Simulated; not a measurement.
# Bi on the Cd site in CdSe: how the atoms around it move

Bi on the Cd site in CdSe, a crystal with space group F4̄3m: neutral, in a supercell of 54 atoms whose total spin moment was set to 1 μB. The atoms were relaxed with r²SCAN.

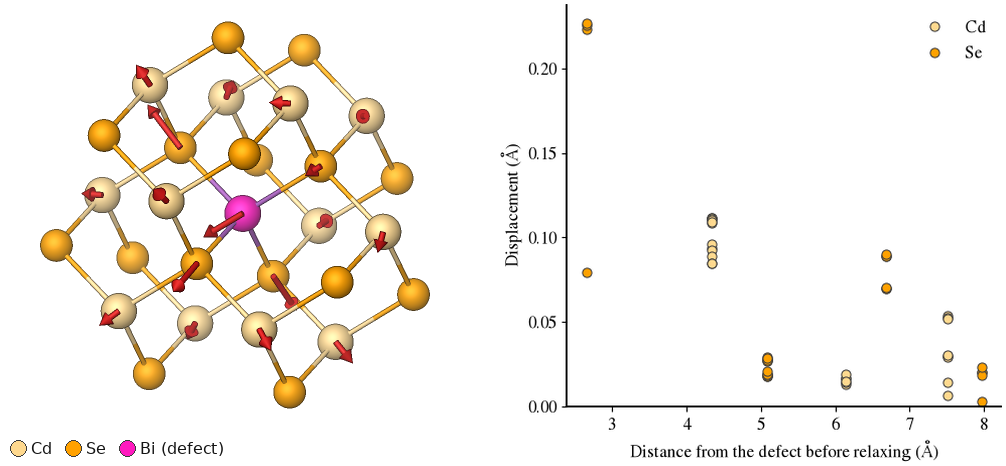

Left: the surroundings of the defect before relaxing, with arrows 7 times as long as the displacements. Right: how far each other atom moves.

The nearest neighbours of the Bi atom are four Se. Their distance from it grows from 2.66 to 2.81 Å on average. Bi itself leaves the site's centre by 0.19 Å. The largest displacement of another atom is 0.23 Å; beyond 6.5 Å, half the shortest distance between a defect and its periodic image, no atom moves by more than 0.10 Å.

Measured cost: 30 s on 1 × NVIDIA H100 80GB HBM3 with 6 threads of AMD EPYC 7R13 (Zen 3), shared host (relaxation of atoms, r2SCAN, spin-polarised, Cd26BiSe27, 54 atoms, k-mesh 1×1×1, cutoff 500 eV).
